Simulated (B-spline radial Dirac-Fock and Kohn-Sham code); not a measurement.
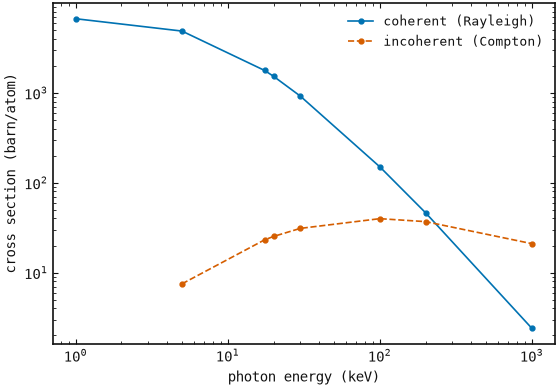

**Figure.** Coherent and incoherent photon scattering cross sections against photon energy, computed at the marked points and joined by straight lines. It refers to bohrium in charge state +6 (Bh⁶⁺), configuration [Rn] 5f14 6d1. Computed with a radial B-spline solver: Thomson × f² and Klein–Nishina × S on Dirac–Fock densities, without anomalous dispersion.

Coherent scattering falls from 6670 b at 1.00 keV to 2.40 b at 1.00 MeV. Incoherent scattering is largest at 100 keV among the points computed (39.8 b), and it overtakes the coherent part between 200 keV and 1.00 MeV.
